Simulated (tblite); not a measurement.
# Geometry relaxation of C₅H₁₁Al

System: C₅H₁₁Al.
Method: GFN2-xTB geometry optimisation, gas phase (tblite 0.8.0).

It belongs to a series of runs on one base structure; here: terminal B group replaced by H.

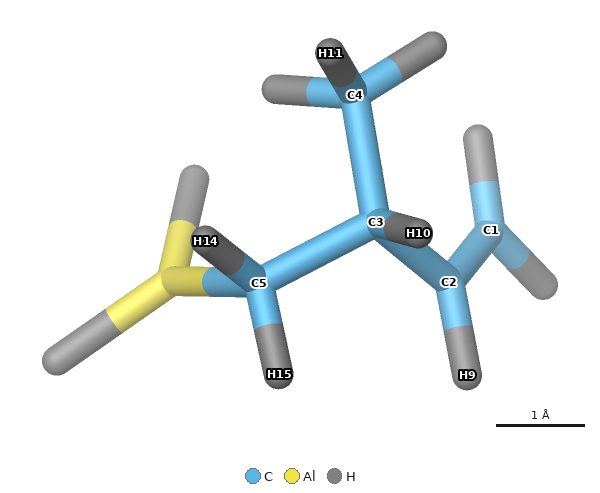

*The starting structure (stick view, seen at a tilt; atoms are numbered from 1 in the order of the input). Sticks mark near contacts.*

Bond lengths as drawn: Al–C 1.96 Å, Al–H 1.59 to 1.60 Å, C–C 1.33 to 1.51 Å and C–H 1.08 to 1.14 Å.

**Results in brief**

```json
{"quantity": "outcome", "value": "converged"}
{"quantity": "total energy", "value": "−471.8260 eV"}
{"quantity": "hardware", "value": "1 CPU thread, shared host"}
{"quantity": "wall time", "value": "0.83 s"}
{"quantity": "peak memory", "value": "0.18 GiB"}
```

**Input file**
```
{"job": {"kind": "relax", "xc": "GFN2-xTB", "basis": "xTB"}, "charge": 0, "multiplicity": 1}
C     -1.547500    -1.436900     0.337300
C     -1.018600    -0.750100    -0.671600
C     -0.449400     0.608400    -0.537600
C     -0.556700     1.178500     0.843700
C      1.008700     0.564900    -0.913100
Al     2.075900    -0.631200     0.220000
H     -1.925100    -2.429400     0.103700
H     -1.650800    -1.074700     1.348200
H     -0.957700    -1.222000    -1.654300
H     -0.946100     1.290900    -1.299300
H     -0.469400     2.272000     0.739800
H      0.328500     0.821400     1.425800
H     -1.521700     0.958700     1.367600
H      1.422200     1.588600    -0.861000
H      1.029100     0.230700    -1.974000
H      3.569300    -0.999500    -0.196300
H      1.602200    -0.958500     1.711300
```

The first line tells a small driver script what to run in tblite; the rest is the geometry in Å.

Run as:
```bash
OMP_NUM_THREADS=1 python <driver script> task.json out
```

**Output**
```
step      E/eV     max force
  0    -471.29649    1.555
  1    -471.40675    0.641
  2    -471.45551    0.587
  3    -471.50050    0.574
  4    -471.53897    0.537
  5    -471.55939    0.413
  6    -471.57303    0.291
  7    -471.58191    0.214
  8    -471.58814    0.201
  9    -471.59307    0.189
 10    -471.59729    0.172
 11    -471.60127    0.152
 12    -471.60522    0.159
 13    -471.60895    0.157
 14    -471.61222    0.156
 15    -471.61508    0.139
 16    -471.61787    0.149
 17    -471.62073    0.121
 18    -471.62335    0.139
 19    -471.62580    0.143
 20    -471.62867    0.149
 21    -471.63225    0.187
 22    -471.63590    0.200
 23    -471.63876    0.165
 24    -471.64091    0.124
 25    -471.64313    0.139
 26    -471.64593    0.159
 27    -471.64856    0.138
 28    -471.65021    0.084
 29    -471.65128    0.075
 30    -471.65240    0.103
 31    -471.65360    0.090
 32    -471.65465    0.074
 33    -471.65545    0.080
 34    -471.65621    0.078
 35    -471.65721    0.090
 36    -471.65823    0.102
 37    -471.65903    0.084
 38    -471.65960    0.064
 39    -471.66012    0.067
 40    -471.66069    0.083
 41    -471.66131    0.086
 42    -471.66190    0.066
 43    -471.66236    0.045
 44    -471.66272    0.052
 45    -471.66314    0.064
 46    -471.66379    0.084
 47    -471.66478    0.081
 48    -471.66604    0.088
 49    -471.66733    0.088
 50    -471.66856    0.087
 51    -471.66982    0.098
 52    -471.67138    0.096
 53    -471.67338    0.124
 54    -471.67566    0.121
 55    -471.67820    0.177
 56    -471.68095    0.193
 57    -471.68405    0.144
 58    -471.68776    0.152
 59    -471.69199    0.169
 60    -471.69639    0.190
 61    -471.70082    0.196
 62    -471.70471    0.194
 63    -471.70565    0.283
 64    -471.71316    0.157
 65    -471.71888    0.182
 66    -471.72787    0.239
 67    -471.73756    0.292
 68    -471.74531    0.242
 69    -471.75463    0.298
 70    -471.76155    0.205
 71    -471.76794    0.168
 72    -471.77856    0.180
 73    -471.78643    0.188
 74    -471.79391    0.214
 75    -471.80079    0.174
 76    -471.80713    0.136
 77    -471.81135    0.130
 78    -471.81306    0.180
 79    -471.81497    0.111
 80    -471.81631    0.097
 81    -471.81767    0.069
 82    -471.81846    0.059
 83    -471.81926    0.055
 84    -471.81978    0.043
 85    -471.82018    0.043
 86    -471.82054    0.053
 87    -471.82101    0.055
 88    -471.82155    0.058
 89    -471.82206    0.057
 90    -471.82247    0.053
 91    -471.82284    0.058
 92    -471.82321    0.055
 93    -471.82350    0.039
 94    -471.82366    0.027
 95    -471.82376    0.029
 96    -471.82385    0.028
 97    -471.82397    0.023
 98    -471.82407    0.023
 99    -471.82414    0.017
100    -471.82419    0.017
101    -471.82425    0.016
102    -471.82431    0.016
103    -471.82436    0.015
104    -471.82441    0.016
105    -471.82447    0.018
106    -471.82456    0.024
107    -471.82469    0.029
108    -471.82482    0.025
109    -471.82493    0.023
110    -471.82502    0.023
111    -471.82513    0.029
112    -471.82524    0.025
113    -471.82532    0.018
114    -471.82538    0.018
115    -471.82542    0.021
116    -471.82547    0.013
117    -471.82551    0.015
118    -471.82554    0.012
119    -471.82556    0.013
120    -471.82558    0.013
121    -471.82561    0.012
122    -471.82565    0.016
123    -471.82571    0.016
124    -471.82576    0.018
125    -471.82581    0.016
126    -471.82586    0.012
127    -471.82590    0.012
128    -471.82594    0.014
129    -471.82598    0.012
130    -471.82601    0.011
131    -471.82603    0.009
```

**Trajectory as extended XYZ (Å, eV, eV/Å), 6 of the 132 frames kept, from step=0 to step=131**
```
17
Properties=species:S:1:pos:R:3:forces:R:3 step=0 energy=-471.29649
C    -1.5475   -1.4369    0.3373   -0.0160  -0.4670  -0.6920
C    -1.0186   -0.7501   -0.6716   -0.2800  -0.6170   0.5080
C    -0.4494    0.6084   -0.5376   -0.8750   0.7620  -1.0360
C    -0.5567    1.1785    0.8437   -0.2310   0.8350   0.9890
C     1.0087    0.5649   -0.9131    0.6340  -0.1580  -0.9100
Al    2.0759   -0.6312    0.2200    0.4840  -0.0820   0.8440
H    -1.9251   -2.4294    0.1037    0.0260   0.1680   0.4110
H    -1.6508   -1.0747    1.3482    0.0210  -0.1460  -0.2460
H    -0.9577   -1.2220   -1.6543   -0.0260   0.2490   0.1810
H    -0.9461    1.2909   -1.2993   -0.0040  -0.5400   0.7280
H    -0.4694    2.2720    0.7398   -0.0250  -0.3060   0.3610
H     0.3285    0.8214    1.4258   -0.8550   0.1690  -0.1240
H    -1.5217    0.9587    1.3676    0.9280   0.2290  -0.4930
H     1.4222    1.5886   -0.8610   -0.0360  -0.1420  -0.3150
H     1.0291    0.2307   -1.9740    0.3890   0.3630   0.1150
H     3.5693   -0.9995   -0.1963   -0.4470  -0.0940   0.1190
H     1.6022   -0.9585    1.7113    0.3130  -0.2230  -0.4400
17
Properties=species:S:1:pos:R:3:forces:R:3 step=26 energy=-471.64593
C    -1.4692   -1.5063    0.3449    0.0470   0.0160   0.0130
C    -0.9816   -0.7569   -0.6301    0.0350   0.0000   0.0090
C    -0.4638    0.6502   -0.5386   -0.0400  -0.0560   0.0710
C    -0.6062    1.2731    0.8470    0.0370  -0.0130  -0.0570
C     1.0317    0.6239   -0.9369   -0.1540   0.0360   0.0120
Al    2.0800   -0.5939    0.2529   -0.0520  -0.0970   0.1080
H    -1.8219   -2.5073    0.1553    0.0490  -0.0020   0.0050
H    -1.5576   -1.1661    1.3620   -0.0110   0.0500  -0.0220
H    -0.9209   -1.1709   -1.6321   -0.0470   0.0100   0.0090
H    -1.0292    1.2564   -1.2622    0.0010  -0.0010   0.0060
H    -0.2967    2.3147    0.8147    0.0100   0.0500  -0.0090
H     0.0521    0.7481    1.5434   -0.0380  -0.0540   0.0230
H    -1.6317    1.2336    1.2078    0.0140  -0.0370  -0.0360
H     1.3789    1.6614   -1.0201    0.1020   0.0580   0.0350
H     1.1078    0.2260   -1.9607    0.0340  -0.0110  -0.1030
H     3.4663   -1.1247   -0.1986   -0.0020   0.0090  -0.0220
H     1.6551   -1.1492    1.6414    0.0170   0.0410  -0.0430
17
Properties=species:S:1:pos:R:3:forces:R:3 step=52 energy=-471.67138
C    -1.3136   -1.5050    0.3883    0.0070  -0.0020  -0.0520
C    -0.9470   -0.7566   -0.6416    0.0150   0.0540   0.0260
C    -0.4863    0.6699   -0.5747   -0.0010   0.0080   0.0760
C    -0.6489    1.2884    0.8086    0.0120   0.0010   0.0160
C     1.0219    0.6611   -0.9256   -0.0650   0.0090   0.0130
Al    1.9586   -0.6860    0.2289    0.0320  -0.0490   0.0170
H    -1.6050   -2.5333    0.2533   -0.0070  -0.0200   0.0210
H    -1.3824   -1.1164    1.3912    0.0170  -0.0690  -0.0640
H    -0.9385   -1.1735   -1.6452    0.0060  -0.0280   0.0830
H    -1.0613    1.2517   -1.3088    0.0590   0.0370  -0.0100
H    -0.2823    2.3127    0.8068   -0.0160   0.0110  -0.0230
H    -0.0464    0.7110    1.5135    0.0100   0.0470   0.0420
H    -1.6855    1.2969    1.1390   -0.0100  -0.0380  -0.0520
H     1.3988    1.6907   -0.8626    0.0290   0.0370  -0.0220
H     1.1454    0.3822   -1.9830    0.0080  -0.0240  -0.0670
H     3.2912   -1.3335   -0.2527   -0.0840   0.0170  -0.0280
H     1.5743   -1.1484    1.6547   -0.0110   0.0080   0.0220
17
Properties=species:S:1:pos:R:3:forces:R:3 step=79 energy=-471.81497
C    -0.8788   -1.5463    0.3991   -0.0240   0.0060  -0.0290
C    -0.7877   -0.7144   -0.6411   -0.0400   0.0240  -0.0030
C    -0.4640    0.7417   -0.5784    0.0260   0.0120   0.0300
C    -0.7979    1.3984    0.7532   -0.0050   0.0090   0.0590
C     1.0784    0.7474   -0.7973    0.0300   0.0170  -0.0070
Al    1.6358   -0.8853    0.2461   -0.0700   0.0500  -0.0110
H    -1.0558   -2.5992    0.2466   -0.0040  -0.0070   0.0000
H    -0.9497   -1.2053    1.4196    0.0190   0.0530  -0.0160
H    -0.8222   -1.1238   -1.6448   -0.0190  -0.0060   0.0070
H    -0.9879    1.2842   -1.3773    0.0550  -0.0900  -0.0350
H    -0.6360    2.4739    0.6937    0.0490  -0.0570  -0.0060
H    -0.1470    0.9942    1.5297   -0.0100  -0.0040   0.0200
H    -1.8381    1.2317    1.0267   -0.0140  -0.0450   0.0050
H     1.4533    1.7672   -0.6489   -0.0290   0.0130   0.0130
H     1.2663    0.5284   -1.8632    0.0230   0.0000  -0.0140
H     2.1458   -2.1098   -0.5643   -0.0110  -0.0010   0.0160
H     1.7785   -0.9709    1.7906    0.0230   0.0270  -0.0270
17
Properties=species:S:1:pos:R:3:forces:R:3 step=105 energy=-471.82447
C    -0.8942   -1.5427    0.3914   -0.0080  -0.0040  -0.0030
C    -0.7955   -0.7208   -0.6548    0.0120   0.0060  -0.0070
C    -0.4516    0.7299   -0.5870   -0.0010   0.0090  -0.0020
C    -0.7874    1.3660    0.7553   -0.0010   0.0000   0.0020
C     1.0910    0.7605   -0.8063   -0.0110   0.0050  -0.0060
Al    1.6343   -0.8596    0.2523    0.0000   0.0060  -0.0050
H    -1.1044   -2.5912    0.2553    0.0070  -0.0130  -0.0020
H    -0.9309   -1.1841    1.4079    0.0050   0.0010  -0.0030
H    -0.8619   -1.1309   -1.6560   -0.0030   0.0000  -0.0030
H    -0.9735    1.2684   -1.3888    0.0060  -0.0010   0.0120
H    -0.6069    2.4379    0.7181   -0.0040  -0.0020  -0.0070
H    -0.1466    0.9413    1.5298    0.0160  -0.0090   0.0010
H    -1.8303    1.1976    1.0182   -0.0070   0.0120   0.0030
H     1.4396    1.7872   -0.6396    0.0030  -0.0180   0.0000
H     1.2896    0.5598   -1.8738   -0.0070   0.0010   0.0070
H     2.0931   -2.1261   -0.5236   -0.0050   0.0020   0.0160
H     1.8286   -0.8810    1.7918   -0.0040   0.0040  -0.0020
17
Properties=species:S:1:pos:R:3:forces:R:3 step=131 energy=-471.82603
C    -0.8892   -1.5539    0.3632   -0.0050   0.0010   0.0040
C    -0.8094   -0.7158   -0.6714    0.0000   0.0040  -0.0030
C    -0.4580    0.7323   -0.5868    0.0000   0.0020  -0.0080
C    -0.7702    1.3560    0.7672    0.0020  -0.0020  -0.0040
C     1.0816    0.7513   -0.8245    0.0000   0.0040   0.0010
Al    1.6252   -0.8428    0.2744   -0.0040   0.0050  -0.0060
H    -1.0999   -2.6011    0.2167    0.0040   0.0010  -0.0040
H    -0.9102   -1.2083    1.3848    0.0020  -0.0020   0.0070
H    -0.8925   -1.1096   -1.6779   -0.0070   0.0010   0.0020
H    -0.9850    1.2847   -1.3752    0.0000   0.0020   0.0010
H    -0.5777    2.4261    0.7374   -0.0050  -0.0050  -0.0010
H    -0.1215    0.9159    1.5272   -0.0030  -0.0010   0.0010
H    -1.8116    1.1983    1.0438    0.0080   0.0000  -0.0030
H     1.4405    1.7761   -0.6692   -0.0010  -0.0010   0.0020
H     1.2660    0.5419   -1.8923    0.0020  -0.0040   0.0070
H     2.0938   -2.1378   -0.4427    0.0030  -0.0030   0.0040
H     1.8112   -0.8013    1.8155    0.0030  -0.0030  -0.0010
```

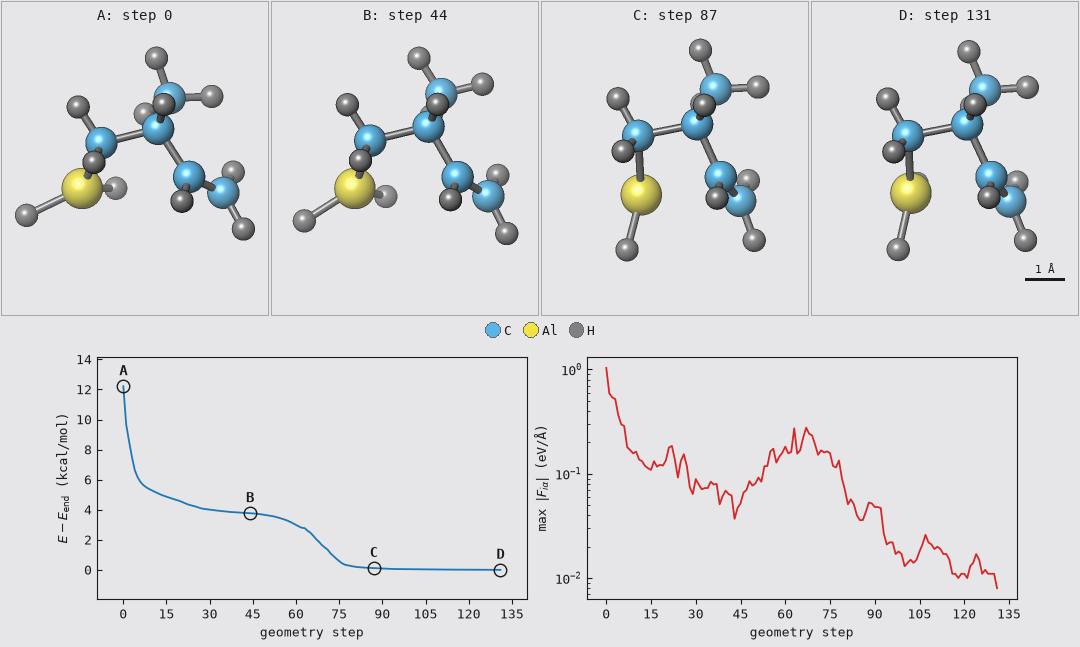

*Frames of the relaxation (ball-and-stick view, seen on its broad side) above the curves, on which the letters mark them (steps are counted from 0).*

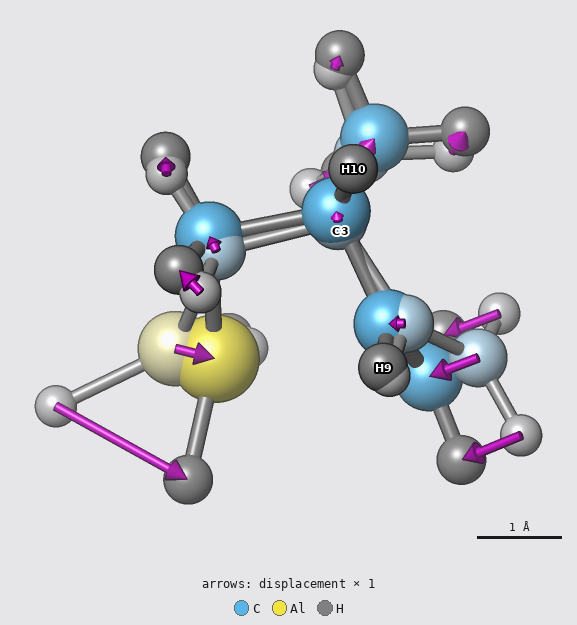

*Start (faint) and end (solid) with the displacements as pink arrows, at true length (ball-and-stick view, seen on its broad side). The two geometries are laid on each other by the best rigid fit.*

The largest move after the best rigid fit is that of H16, 1.89 Å. Largest moves by element: H 1.89 Å, C 0.67 Å, Al 0.50 Å. Among the contacts that change: C3–C5 1.506 → 1.558 Å, C5–Al6 1.963 → 2.011 Å, Al6–H17 1.599 → 1.553 Å, Al6–H16 1.593 → 1.553 Å. Among the angles that change: Al6–C5–H14 109.5° → 125.1°, C3–C5–Al6 113.6° → 100.0°, C2–C3–C5 108.9° → 103.6°. The energy falls by 12.2 kcal/mol in 131 geometry steps. Largest force component: 1 eV/Å at the start, 0.008 eV/Å at the end. (Atoms are counted from 1 in the order of the input.)

Hardware used: one thread of Arm Neoverse V1. The machine was shared with other jobs.
